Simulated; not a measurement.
CH$_{2}$BFO (SMILES FB1CO1)

Input file:

```
crystal:
  periodic: [false, false, false]
  atoms:
    - {symbol: F, position_ang: [-0.772706, -1.944572, 0.412531]}
    - {symbol: B, position_ang: [-0.384533, -0.755699, 0.037479]}
    - {symbol: C, position_ang: [0.396004, 0.524024, 0.098189]}
    - {symbol: O, position_ang: [-0.652115, 0.102430, -0.934629]}
    - {symbol: H, position_ang: [1.383336, 0.629245, -0.341887]}
    - {symbol: H, position_ang: [0.072014, 1.380472, 0.682218]}
basis:
  gaussian: {orbitals: def2-TZVPP}
hamiltonian: {xc: pbe0, dispersion: d4}
output: {orbitals: {seedname: orbitals}}
```

Command:

```sh
dft run in.yaml --threads 2 --pin off --events-out ev --progress --plain --max-ram 4352MiB
```

Geometry: PBE0-D4/def2-TZVP.

Method: RKS PBE0-D4/def2-TZVPP.

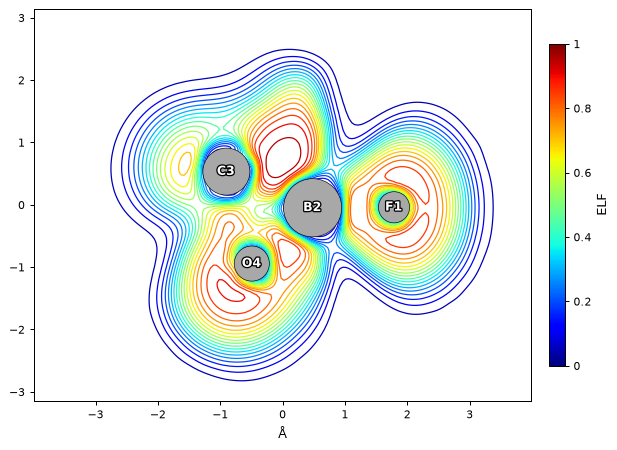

Figure 1. Electron localisation function on the plane of atoms B2, O4 and C3. Grey discs cover the atomic cores.

**Interpret the plot.**

The section cuts through F, B, C and O sites.
B–F (1.31 Å): the ELF peaks at about 0.85 between the atoms; a polar covalent bond.
B–O (1.32 Å): the ELF peaks at about 0.85 between the atoms: a short, strongly polar bond.
C–B (1.50 Å): the ELF peaks at about 0.85 between the atoms: localised, covalent bonding.
C–O (1.53 Å): the ELF peaks at about 0.75 between the atoms; a polar covalent bond.
The ELF also peaks beside O4 and F1, away from the bonds: lone-pair regions.

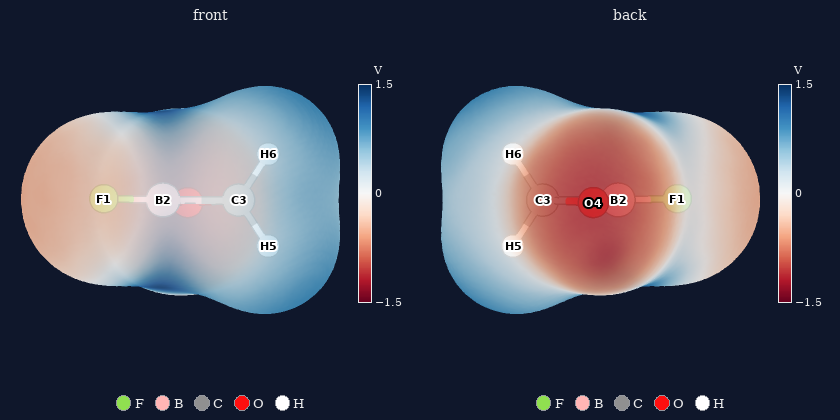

Figure 2. The molecular electrostatic potential painted on the density surface at 0.001 e/bohr³, seen from the front and from behind; the colour scale runs from red (negative) to blue (positive).

**Which sites attract a positive test charge, and which a negative one?**

A positive charge is drawn to the negative regions and a negative charge to the positive ones. The most negative region (about −1.1 V, or −25 kcal/mol for a unit charge) lies over O4, the most positive (about +1.3 V, or +30 kcal/mol for a unit charge) over B2. O4 is a likely acceptor of a hydrogen bond.

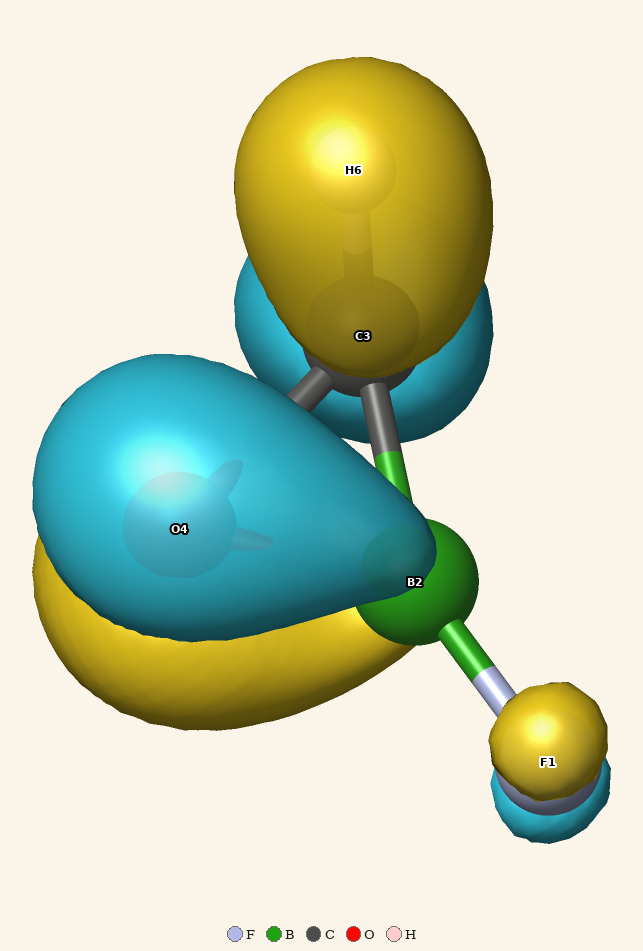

Figure 3. The HOMO−1 at ±0.15 Å⁻³ᐟ² (yellow and cyan are the two phases), seen at an oblique angle.

**What is the character of this orbital?**

By Hirshfeld shares it lies mainly on O4 (about 55 %), C3 (about 15 %), B2 (about 10 %), H5 (about 10 %) and H6 (about 10 %). Its energy is −9.41 eV.

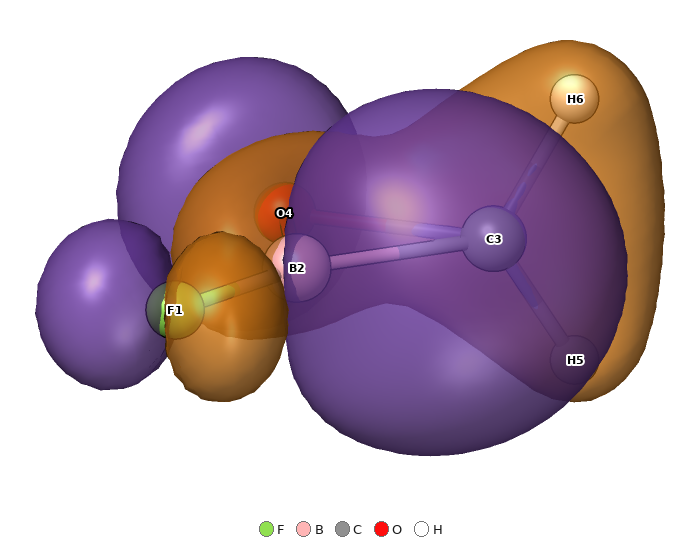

Figure 4. The HOMO at ±0.1 Å⁻³ᐟ² (orange and purple are the two phases), seen at a tilt.

**Where does this orbital lie, and at what energy?**

By Hirshfeld shares it lies mainly on C3 (about 35 %), O4 (about 30 %), B2 (about 20 %) and F1 (about 5 %). Its energy is −8.64 eV.

Timing: the PBE0-D4/def2-TZVPP single point behind this (6 atoms in its input) needed 1.1 s on 2 threads of Intel Xeon Platinum 8488C. The host was shared, and the program was a development build.
